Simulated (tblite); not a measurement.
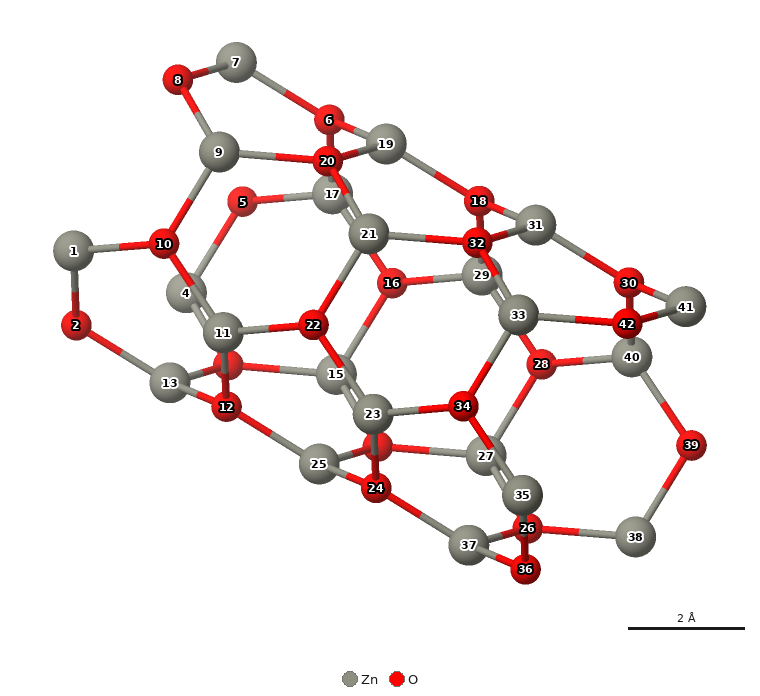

The starting structure (ball-and-stick view, seen at a tilt; atoms are numbered from 1 in the order of the input). Sticks mark near contacts. Bond lengths as drawn: O–Zn 1.86 to 1.91 Å.

Run report: Zn21O21, geometry relaxation (part 1 of 2)

System: Zn21O21 ((3,3) ZnO nanotube piece).
Method: GFN2-xTB geometry optimisation, gas phase (tblite 0.8.0).

**Input file**
```
{"job": {"kind": "relax", "xc": "GFN2-xTB", "basis": "xTB"}, "charge": 0, "multiplicity": 1}
Zn     1.367700     2.358600    -4.945200
O     -0.476500     2.686800    -4.950500
O     -2.556000     0.929900    -3.294700
Zn    -2.726300     0.004400    -4.949800
O     -2.088900    -1.753200    -4.940200
O      0.470000    -2.684700    -3.298300
Zn     1.362900    -2.358700    -4.946900
O      2.564600    -0.929500    -4.942100
Zn     2.728300    -0.002100    -3.296100
O      2.085100     1.751200    -3.294100
Zn     1.360700     2.359200    -1.650000
O     -0.475800     2.682200    -1.647900
Zn    -1.366200     2.361100    -3.290700
O     -2.559000     0.931600    -0.002700
Zn    -2.727800     0.005100    -1.647700
O     -2.089800    -1.751400    -1.641600
Zn    -1.362400    -2.358500    -3.294800
O      0.472200    -2.687600    -0.001000
Zn     1.362200    -2.358600    -1.645400
O      2.564000    -0.931300    -1.645200
Zn     2.723300     0.003800     0.001500
O      2.087000     1.753500    -0.000200
Zn     1.366200     2.365000     1.654500
O     -0.477500     2.679900     1.646400
Zn    -1.362300     2.363000     0.000900
O     -2.567300     0.931300     3.298200
Zn    -2.724900     0.002300     1.647200
O     -2.088500    -1.751400     1.649100
Zn    -1.362200    -2.360000    -0.002000
O      0.474400    -2.683800     3.299100
Zn     1.366400    -2.359800     1.646800
O      2.559300    -0.930900     1.648100
Zn     2.724600     0.000100     3.293800
O      2.090000     1.750700     3.299400
Zn     1.364000     2.362200     4.940300
O     -0.472800     2.686400     4.940700
Zn    -1.363600     2.360500     3.291600
Zn    -2.724700     0.002500     4.941000
O     -2.086800    -1.755900     4.943500
Zn    -1.367600    -2.357000     3.296900
Zn     1.362700    -2.362700     4.947400
O      2.567100    -0.937800     4.947300
```

The first line tells a small driver script what to run in tblite; the rest is the geometry in Å.

Machine: 8 CPU threads, shared host.

Command:
```bash
OMP_NUM_THREADS=8 python <driver script> task.json out
```

**What the program printed**
```
step      E/eV     max force
  0   -2659.77862    1.793
  1   -2660.23176    1.636
  2   -2661.89537    1.519
  3   -2662.15644    0.809
  4   -2662.63149    0.482
  5   -2662.94632    0.639
  6   -2663.06158    0.562
  7   -2663.36705    0.454
  8   -2663.47343    0.368
  9   -2663.58283    0.424
 10   -2663.66815    0.453
 11   -2663.79872    0.405
 12   -2663.94517    0.455
 13   -2664.15336    0.681
 14   -2664.67365    1.265
 15   -2664.82618    1.934
 16   -2664.27531    1.814
 17   -2665.13242    2.002
 18   -2665.15160    2.331
 19   -2666.15925    1.360
 20   -2666.90561    1.206
 21   -2668.56577    1.210
 22   -2669.26800    0.914
 23   -2669.58293    0.582
 24   -2669.67924    0.426
 25   -2669.74684    0.253
 26   -2669.79546    0.212
 27   -2669.81968    0.194
 28   -2669.83116    0.171
 29   -2669.84202    0.121
 30   -2669.85656    0.129
 31   -2669.87067    0.146
 32   -2669.88236    0.179
 33   -2669.89310    0.173
 34   -2669.90427    0.165
 35   -2669.91480    0.147
 36   -2669.92298    0.114
 37   -2669.92929    0.129
 38   -2669.93524    0.122
 39   -2669.94072    0.097
 40   -2669.94517    0.087
 41   -2669.94882    0.089
 42   -2669.95210    0.075
 43   -2669.95470    0.049
 44   -2669.95618    0.065
 45   -2669.95703    0.071
 46   -2669.95798    0.069
 47   -2669.95963    0.061
 48   -2669.96210    0.065
 49   -2669.96516    0.082
 50   -2669.96867    0.096
 51   -2669.97339    0.119
 52   -2669.98062    0.132
 53   -2669.99026    0.151
 54   -2670.00126    0.167
 55   -2670.01392    0.184
 56   -2670.02743    0.200
 57   -2670.04943    0.201
 58   -2670.07903    0.245
 59   -2670.10678    0.335
 60   -2670.13480    0.319
 61   -2670.16772    0.256
 62   -2670.18783    0.227
 63   -2670.21837    0.231
 64   -2670.23814    0.230
 65   -2670.24933    0.171
 66   -2670.25443    0.129
 67   -2670.25778    0.071
 68   -2670.25977    0.051
 69   -2670.26065    0.041
 70   -2670.26111    0.030
 71   -2670.26145    0.021
 72   -2670.26167    0.026
 73   -2670.26178    0.021
 74   -2670.26185    0.012
```

**Trajectory as extended XYZ (Å, eV, eV/Å), 12 of the 24 frames kept, from step=0 to step=74**
```
42
Properties=species:S:1:pos:R:3:forces:R:3 step=0 energy=-2659.77862
Zn    1.3677    2.3586   -4.9452   -1.4330  -0.2590   1.0450
O    -0.4765    2.6868   -4.9505    0.6400  -0.3690   0.2450
O    -2.5560    0.9299   -3.2947   -0.2100   0.0280  -0.1590
Zn   -2.7263    0.0044   -4.9498    0.9360  -1.0830   1.0770
O    -2.0889   -1.7532   -4.9402   -0.0170   0.7360   0.1720
O     0.4700   -2.6847   -3.2983    0.1040  -0.1660  -0.1260
Zn    1.3629   -2.3587   -4.9469    0.4560   1.3310   1.0760
O     2.5646   -0.9295   -4.9421   -0.6190  -0.3710   0.1810
Zn    2.7283   -0.0021   -3.2961   -0.7080  -0.4860  -0.1280
O     2.0851    1.7512   -3.2941    0.1320   0.1330  -0.1430
Zn    1.3607    2.3592   -1.6500   -0.2760  -0.7120   0.0690
O    -0.4758    2.6822   -1.6479   -0.1110   0.0570   0.1080
Zn   -1.3662    2.3611   -3.2907    0.8170  -0.3390  -0.2140
O    -2.5590    0.9316   -0.0027   -0.2200  -0.1190   0.0250
Zn   -2.7278    0.0051   -1.6477    0.7710   0.0660   0.0520
O    -2.0898   -1.7514   -1.6416    0.0240  -0.1140   0.0480
Zn   -1.3624   -2.3585   -3.2948   -0.1070   0.8660  -0.1210
O     0.4722   -2.6876   -0.0010    0.2470  -0.1080   0.0120
Zn    1.3622   -2.3586   -1.6454   -0.4840   0.5930   0.0240
O     2.5640   -0.9313   -1.6452    0.0900   0.0840   0.0890
Zn    2.7233    0.0038    0.0015   -0.7600  -0.3160  -0.0070
O     2.0870    1.7535   -0.0002   -0.0270   0.2790   0.0200
Zn    1.3662    2.3650    1.6545   -0.2990  -0.7290  -0.0940
O    -0.4775    2.6799    1.6464   -0.0780   0.0550  -0.0820
Zn   -1.3623    2.3630    0.0009    0.6260  -0.5360  -0.0190
O    -2.5673    0.9313    3.2982   -0.1650   0.0620   0.1080
Zn   -2.7249    0.0023    1.6472    0.7570   0.0980  -0.0520
O    -2.0885   -1.7514    1.6491    0.0250  -0.1170  -0.1130
Zn   -1.3622   -2.3600   -0.0020    0.1150   0.8170   0.0350
O     0.4744   -2.6838    3.2991    0.0530  -0.1620   0.1100
Zn    1.3664   -2.3598    1.6468   -0.5210   0.5730  -0.0300
O     2.5593   -0.9309    1.6481    0.1110   0.0980  -0.1040
Zn    2.7246    0.0001    3.2938   -0.6930  -0.5380   0.1950
O     2.0900    1.7507    3.2994    0.1210   0.1630   0.1160
Zn    1.3640    2.3622    4.9403   -1.3960  -0.2600  -1.0280
O    -0.4728    2.6864    4.9407    0.6160  -0.3530  -0.2090
Zn   -1.3636    2.3605    3.2916    0.7680  -0.3680   0.1840
Zn   -2.7247    0.0025    4.9410    0.9240  -1.1020  -1.0290
O    -2.0868   -1.7559    4.9435   -0.0250   0.7480  -0.1830
Zn   -1.3676   -2.3570    3.2969   -0.0340   0.8330   0.1400
Zn    1.3627   -2.3627    4.9474    0.4620   1.3310  -1.0610
O     2.5671   -0.9378    4.9473   -0.6140  -0.3430  -0.2280
42
Properties=species:S:1:pos:R:3:forces:R:3 step=2 energy=-2661.89537
Zn    1.1915    2.3232   -4.8088    1.0900  -0.5120   0.6850
O    -0.4040    2.6399   -4.9181   -1.4740   0.1050   0.0120
O    -2.5777    0.9358   -3.3102    0.2630   0.1370   0.2650
Zn   -2.6083   -0.1269   -4.8098   -0.0990   1.1780   0.6670
O    -2.0864   -1.6677   -4.9164    0.6550  -1.3380   0.0350
O     0.4786   -2.7027   -3.3099   -0.2540   0.1680   0.2660
Zn    1.4159   -2.1934   -4.8071   -0.9400  -0.6400   0.6630
O     2.4904   -0.9688   -4.9173    0.7930   1.1930   0.0340
Zn    2.6354   -0.0607   -3.3123   -0.3780   0.1060   0.0390
O     2.1011    1.7632   -3.3079   -0.0330  -0.2740   0.2420
Zn    1.3265    2.2666   -1.6428   -0.0240  -0.3750  -0.0770
O    -0.4887    2.6867   -1.6353    0.0550  -0.1990  -0.0510
Zn   -1.2638    2.3134   -3.3172    0.0830  -0.3930   0.0770
O    -2.5828    0.9165    0.0003    0.2230  -0.0580  -0.0070
Zn   -2.6285    0.0159   -1.6427    0.3400   0.1910  -0.0840
O    -2.0850   -1.7636   -1.6357    0.1530   0.1320  -0.0060
Zn   -1.3712   -2.2476   -3.3106    0.2960   0.2690   0.0170
O     0.5007   -2.6979    0.0004   -0.0950   0.2320  -0.0020
Zn    1.2986   -2.2828   -1.6437   -0.3060   0.2130  -0.0750
O     2.5722   -0.9206   -1.6346   -0.2120   0.0470  -0.0290
Zn    2.6250   -0.0334    0.0007   -0.3520   0.0810   0.0020
O     2.0821    1.7845    0.0020   -0.1430  -0.2000  -0.0160
Zn    1.3292    2.2702    1.6443   -0.0260  -0.3860   0.0910
O    -0.4865    2.6841    1.6365    0.0410  -0.2010   0.0270
Zn   -1.2839    2.2924   -0.0012    0.1290  -0.3340   0.0180
O    -2.5837    0.9407    3.3077    0.2560   0.0970  -0.2400
Zn   -2.6274    0.0169    1.6423    0.3370   0.1840   0.0870
O    -2.0836   -1.7640    1.6357    0.1510   0.1400   0.0460
Zn   -1.3441   -2.2562    0.0021    0.2470   0.2680  -0.0200
O     0.4772   -2.7015    3.3089   -0.2310   0.1570  -0.2400
Zn    1.2985   -2.2862    1.6442   -0.2940   0.2340   0.0650
O     2.5700   -0.9187    1.6358   -0.2190   0.0310   0.0410
Zn    2.6333   -0.0644    3.3180   -0.3750   0.1440  -0.0810
O     2.1049    1.7659    3.3099   -0.0260  -0.2980  -0.2480
Zn    1.1929    2.3267    4.8062    1.0660  -0.4990  -0.6760
O    -0.4039    2.6416    4.9128   -1.4640   0.0970  -0.0150
Zn   -1.2669    2.3097    3.3144    0.1010  -0.3720  -0.0650
Zn   -2.6082   -0.1308    4.8067   -0.1160   1.2320  -0.6890
O    -2.0853   -1.6690    4.9185    0.6680  -1.3650  -0.0320
Zn   -1.3682   -2.2500    3.3146    0.2670   0.2770  -0.0470
Zn    1.4164   -2.1975    4.8093   -0.9340  -0.6300  -0.6690
O     2.4935   -0.9738    4.9170    0.7810   1.1630  -0.0110
42
Properties=species:S:1:pos:R:3:forces:R:3 step=4 energy=-2662.63149
Zn    1.2113    2.2936   -4.7555   -0.1680  -0.1950   0.2790
O    -0.4595    2.6360   -4.9123   -0.2030  -0.1740   0.0310
O    -2.5675    0.9440   -3.2975    0.2010   0.1650   0.4060
Zn   -2.5927   -0.0954   -4.7568    0.2540  -0.0640   0.2680
O    -2.0550   -1.7144   -4.9107    0.2600  -0.0930   0.0500
O     0.4666   -2.6970   -3.2966   -0.2450   0.1000   0.3980
Zn    1.3817   -2.1947   -4.7542   -0.0820   0.2420   0.2720
O     2.5138   -0.9199   -4.9115   -0.0460   0.2760   0.0520
Zn    2.6031   -0.0642   -3.3121   -0.1780   0.0820   0.1380
O     2.1022    1.7508   -3.2961    0.0290  -0.2410   0.3940
Zn    1.3200    2.2339   -1.6452   -0.0370  -0.2660   0.0040
O    -0.4873    2.6763   -1.6360    0.1050  -0.2750  -0.0310
Zn   -1.2447    2.2871   -3.3165    0.0020  -0.2060   0.1730
O    -2.5743    0.9111    0.0003    0.2570  -0.0690  -0.0060
Zn   -2.5964    0.0269   -1.6457    0.2520   0.1170   0.0060
O    -2.0759   -1.7578   -1.6352    0.1910   0.2200  -0.0080
Zn   -1.3580   -2.2181   -3.3113    0.1750   0.1050   0.1280
O     0.5001   -2.6869    0.0005   -0.0870   0.2650  -0.0060
Zn    1.2737   -2.2606   -1.6468   -0.2120   0.1650   0.0190
O     2.5616   -0.9165   -1.6346   -0.2970   0.0470  -0.0210
Zn    2.5927   -0.0350    0.0007   -0.2300   0.0300   0.0030
O     2.0736    1.7785    0.0016   -0.1750  -0.2110  -0.0100
Zn    1.3222    2.2366    1.6470   -0.0350  -0.2760   0.0020
O    -0.4852    2.6735    1.6365    0.0930  -0.2750   0.0200
Zn   -1.2657    2.2652   -0.0006    0.1000  -0.2090   0.0080
O    -2.5731    0.9475    3.2954    0.1960   0.1420  -0.3880
Zn   -2.5957    0.0282    1.6455    0.2500   0.1060  -0.0050
O    -2.0746   -1.7578    1.6360    0.1880   0.2270   0.0310
Zn   -1.3292   -2.2272    0.0017    0.1450   0.1840  -0.0130
O     0.4655   -2.6963    3.2966   -0.2230   0.0910  -0.3840
Zn    1.2736   -2.2632    1.6467   -0.2040   0.1790  -0.0160
O     2.5594   -0.9153    1.6360   -0.3000   0.0380   0.0270
Zn    2.6015   -0.0668    3.3168   -0.1760   0.1070  -0.1670
O     2.1061    1.7528    3.2973    0.0310  -0.2560  -0.3910
Zn    1.2124    2.2978    4.7535   -0.1790  -0.1870  -0.2790
O    -0.4595    2.6376    4.9075   -0.2010  -0.1780  -0.0330
Zn   -1.2477    2.2839    3.3138    0.0180  -0.1900  -0.1610
Zn   -2.5934   -0.0974    4.7535    0.2560  -0.0660  -0.2760
O    -2.0535   -1.7164    4.9127    0.2560  -0.0770  -0.0550
Zn   -1.3552   -2.2207    3.3141    0.1500   0.1140  -0.1430
Zn    1.3825   -2.1983    4.7564   -0.0890   0.2350  -0.2810
O     2.5165   -0.9257    4.9116   -0.0420   0.2690  -0.0340
42
Properties=species:S:1:pos:R:3:forces:R:3 step=6 energy=-2663.06158
Zn    1.1765    2.2446   -4.6550   -0.4090  -0.0190  -0.2390
O    -0.5070    2.6099   -4.8977    0.2420  -0.2730  -0.0560
O    -2.5524    0.9635   -3.2648    0.1580   0.1570   0.5160
Zn   -2.5330   -0.1016   -4.6562    0.2240  -0.3580  -0.2410
O    -2.0085   -1.7434   -4.8973    0.1240   0.3470  -0.0290
O     0.4431   -2.6912   -3.2628   -0.2240   0.0590   0.4960
Zn    1.3572   -2.1400   -4.6536    0.1820   0.3560  -0.2360
O     2.5147   -0.8661   -4.8975   -0.3500  -0.0490  -0.0230
Zn    2.5392   -0.0773   -3.3062    0.1650   0.2070   0.3260
O     2.1098    1.7283   -3.2644    0.0530  -0.2050   0.5180
Zn    1.3029    2.1633   -1.6445    0.0280  -0.0590   0.1040
O    -0.4830    2.6507   -1.6349    0.1680  -0.3880  -0.0140
Zn   -1.2010    2.2384   -3.3107   -0.2840   0.0270   0.3720
O    -2.5571    0.8977    0.0008    0.3590  -0.0700  -0.0110
Zn   -2.5255    0.0471   -1.6460    0.0370   0.0700   0.1180
O    -2.0543   -1.7419   -1.6335    0.2510   0.3340  -0.0040
Zn   -1.3376   -2.1564   -3.3067    0.1140  -0.2570   0.3300
O     0.5020   -2.6631    0.0006   -0.1260   0.3480  -0.0090
Zn    1.2212   -2.2103   -1.6472   -0.0670   0.0050   0.1400
O     2.5356   -0.9069   -1.6328   -0.4170   0.0500  -0.0140
Zn    2.5234   -0.0451    0.0006    0.0130   0.0210   0.0040
O     2.0535    1.7685    0.0012   -0.2270  -0.2890  -0.0080
Zn    1.3040    2.1640    1.6461    0.0370  -0.0660  -0.1010
O    -0.4807    2.6478    1.6348    0.1530  -0.3840   0.0110
Zn   -1.2219    2.2094   -0.0002   -0.0220   0.0050   0.0010
O    -2.5565    0.9653    3.2625    0.1490   0.1460  -0.4950
Zn   -2.5258    0.0489    1.6460    0.0390   0.0510  -0.1190
O    -2.0532   -1.7413    1.6344    0.2490   0.3400   0.0220
Zn   -1.3025   -2.1620    0.0017    0.0150  -0.0240  -0.0120
O     0.4419   -2.6914    3.2641   -0.1990   0.0510  -0.4970
Zn    1.2204   -2.2121    1.6466   -0.0580   0.0150  -0.1240
O     2.5339   -0.9062    1.6344   -0.4210   0.0470   0.0160
Zn    2.5385   -0.0791    3.3104    0.1630   0.2240  -0.3490
O     2.1135    1.7297    3.2643    0.0460  -0.2140  -0.4960
Zn    1.1779    2.2498    4.6542   -0.4210  -0.0140   0.2220
O    -0.5079    2.6117    4.8943    0.2480  -0.2790   0.0440
Zn   -1.2045    2.2359    3.3078   -0.2600   0.0410  -0.3510
Zn   -2.5349   -0.1022    4.6539    0.2320  -0.3770   0.2360
O    -2.0071   -1.7450    4.8985    0.1180   0.3700   0.0170
Zn   -1.3343   -2.1597    3.3081    0.0810  -0.2390  -0.3290
Zn    1.3581   -2.1437    4.6557    0.1750   0.3470   0.2290
O     2.5173   -0.8725    4.8975   -0.3410  -0.0510   0.0390
42
Properties=species:S:1:pos:R:3:forces:R:3 step=8 energy=-2663.47343
Zn    1.1184    2.1992   -4.5983    0.1400  -0.1900  -0.0780
O    -0.5310    2.5599   -4.8917   -0.0090  -0.2960   0.0780
O    -2.5232    0.9936   -3.1846   -0.1070  -0.2310  -0.0770
Zn   -2.4643   -0.1309   -4.5996    0.0910   0.2360  -0.0630
O    -1.9522   -1.7399   -4.8895    0.2500   0.1420   0.0530
O     0.4018   -2.6790   -3.1838    0.2430   0.0180  -0.0730
Zn    1.3470   -2.0674   -4.5966   -0.2390  -0.0340  -0.0750
O     2.4837   -0.8187   -4.8887   -0.2500   0.1430   0.0530
Zn    2.5075   -0.0646   -3.2662    0.3380   0.0380   0.1260
O     2.1197    1.6892   -3.1846   -0.1330   0.1900  -0.0610
Zn    1.2932    2.1005   -1.6319    0.0680   0.0520   0.2090
O    -0.4609    2.5868   -1.6350    0.0900  -0.2470   0.1060
Zn   -1.1983    2.2034   -3.2660   -0.1810   0.2890   0.0880
O    -2.5025    0.8794    0.0000    0.2320  -0.0160   0.0000
Zn   -2.4653    0.0715   -1.6326   -0.0780   0.0200   0.2170
O    -2.0089   -1.6919   -1.6321    0.1680   0.2110   0.0750
Zn   -1.3090   -2.1368   -3.2674   -0.1510  -0.3090   0.1320
O     0.4889   -2.6049   -0.0002   -0.0880   0.2000   0.0050
Zn    1.1716   -2.1704   -1.6315    0.0130  -0.0800   0.2150
O     2.4682   -0.8934   -1.6324   -0.2550   0.0490   0.0870
Zn    2.4698   -0.0509    0.0010    0.1050  -0.0940  -0.0020
O     2.0120    1.7275   -0.0001   -0.1340  -0.1790   0.0060
Zn    1.2943    2.0989    1.6335    0.0680   0.0520  -0.2180
O    -0.4601    2.5841    1.6342    0.0910  -0.2460  -0.0930
Zn   -1.1895    2.1657    0.0002    0.0180   0.1310  -0.0080
O    -2.5270    0.9931    3.1844   -0.0980  -0.2110   0.0740
Zn   -2.4663    0.0717    1.6327   -0.0780   0.0240  -0.2190
O    -2.0081   -1.6902    1.6350    0.1730   0.2010  -0.0960
Zn   -1.2798   -2.1129    0.0003   -0.1370  -0.0450   0.0080
O     0.4034   -2.6809    3.1860    0.2250   0.0150   0.0520
Zn    1.1713   -2.1703    1.6322    0.0050  -0.0890  -0.2080
O     2.4664   -0.8937    1.6344   -0.2500   0.0580  -0.0930
Zn    2.5073   -0.0638    3.2675    0.3370   0.0090  -0.0920
O     2.1226    1.6892    3.1860   -0.1400   0.2020   0.0680
Zn    1.1185    2.2059    4.5966    0.1470  -0.1880   0.0700
O    -0.5317    2.5613    4.8883   -0.0070  -0.2890  -0.0670
Zn   -1.1996    2.2030    3.2652   -0.1940   0.2760  -0.0980
Zn   -2.4666   -0.1321    4.5972    0.0880   0.2350   0.0690
O    -1.9514   -1.7391    4.8890    0.2500   0.1340  -0.0490
Zn   -1.3088   -2.1386    3.2676   -0.1370  -0.3100  -0.1230
Zn    1.3476   -2.0718    4.5979   -0.2260  -0.0230   0.0820
O     2.4871   -0.8258    4.8902   -0.2470   0.1500  -0.0770
```

Run time: a run of the GFN2-xTB geometry optimisation behind this (42 atoms in its input) took 9.2 s (wall time) on 8 threads of Intel Xeon 6975P-C, with a peak memory of 0.16 GiB. The machine was shared with other jobs, which can slow a run.
